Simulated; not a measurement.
# 1T-MnO₂ bilayer from above and from the side

1T-MnO₂ bilayer; a = 2.866 Å in the plane. Cell and atoms were relaxed with PBE with D4 dispersion.

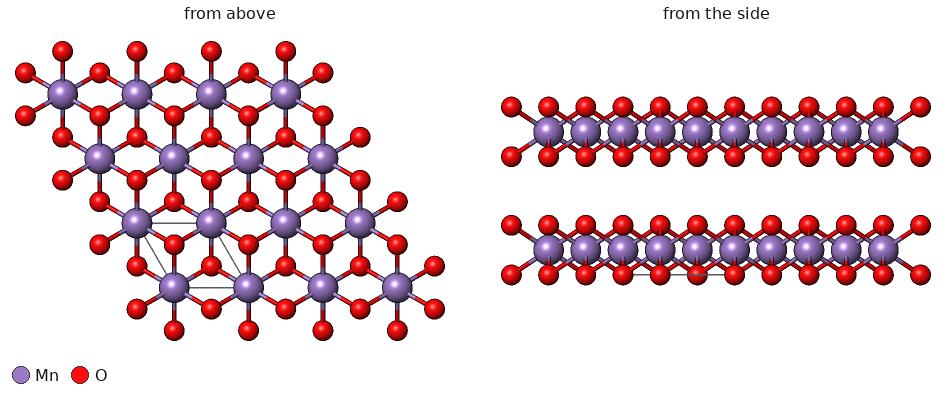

Two layers lie on one another. The gap between them, from the highest nuclei of one to the lowest of the next, measures 2.64 Å, and no bonds cross it. The closest atoms on its two sides are 3.12 Å apart. Each Mn has six O neighbours, 1.91 Å away, at the corners of a distorted octahedron. Seen from above, the upper and lower neighbours of Mn show at different places, turned by about 60°, which tells the octahedron from a prism.

Measured cost: 2.1 min on 4 threads of Arm Neoverse V1, shared host (cell relaxation, PBE-D4, spin-polarised, MnO2, 6 atoms, k-mesh 12×12×1, cutoff 420 eV).
